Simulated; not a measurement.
# Gap against volume in wurtzite SiC, size series (72 atoms)

The cell holds 72 atoms: 36 Si and 36 C. Its edges and angles: a = 9.311 Å, b = 9.311 Å, c = 10.105 Å, α = 90.0°, β = 90.0°, γ = 120.0°. It derives from SiC (wurtzite), repeated 3×3×2. The starting structure: Wurtzite SiC (a = 3.076 Å, c = 5.048 Å), 3 x 3 x 2 conventional cells; every coordinate displaced by a Gaussian of 0.08 Å.

Calculated with an electronic-structure code: Kohn-Sham DFT, PBE, PAW (set soft_2), plane waves; cutoff 420 eV, Γ point, fixed occupations. The relaxed cell was scaled evenly and the atoms were relaxed at each volume. The gap is that between the highest filled and the lowest empty Kohn-Sham level on the run's k-points.

| volume (Å³/atom) | gap (eV) |
| --- | --- |
| 9.4838 | 2.128 |
| 9.9053 | 2.214 |
| 10.221 | 2.273 |
| 10.538 | 2.330 |
| 10.854 | ? |
| 11.170 | 2.432 |

Task: Fit a straight line in ln V to the rows given and interpolate to the withheld row.

**Working.**

A volume deformation potential makes the spacing linear in u = ln(V/V0), with V0 = 10.538 Å³ the relaxed volume; v is the spacing.

```
u = ln(V/V0)  v (eV)
   -0.105360  2.1276
  -0.0618754   2.214
  -0.0304600  2.2735
           0  2.3298
   0.0582692  2.4315
```

With n = 5: mean u = -0.0278852, mean v = 2.27528, Σ(u − ū)² = 0.015364, Σ(u − ū)(v − v̄) = 0.028508. Slope b = 0.028508 / 0.015364 = 1.8555; intercept a = v̄ − b ū = 2.3270.

At the withheld volume u = 0.02956, and v = a + b u.

Prediction at 10.854: 2.382 eV. The run gave 2.382 eV, so the fit is high by 6.7e-5 eV (0.0028 % of the value).

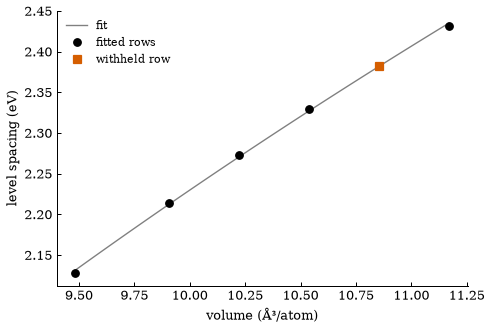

The fit, the rows that it rests on and the withheld row.

The slope, +1.86 eV, says that the spacing widens on expansion. Among the rows given, the largest miss of the fit is at 9.4838, by 0.0039 eV (1.3 % of the range of the table).

Limits: The table spans 16 % in volume, wide for a linear law. Semilocal functionals tend to put gaps under measured ones. Only the Γ point is sampled. The mesh needn't hold the band edges.

Wall times in the study that this comes from, which may hold more runs than are used here (PBE, SiC, 72 atoms, k-mesh 1×1×1, cutoff 420 eV), all on 4 threads of Arm Neoverse N1, shared host:

| run | runs | wall time |
| --- | --- | --- |
| SCF and DOS | 1 | 8.8 s |
| relaxation of atoms | 5 | 11 to 13 s each |

[Logs are printed without paths, hosts, clocks, repeated set-up lines and the standing remarks that a program may print on its own settings, such as how far it seeks lower states.]

[Hosts, paths, dates, database ids (printed as entryN), source tags and the programs' standing remarks are cut or masked in the printed files.]
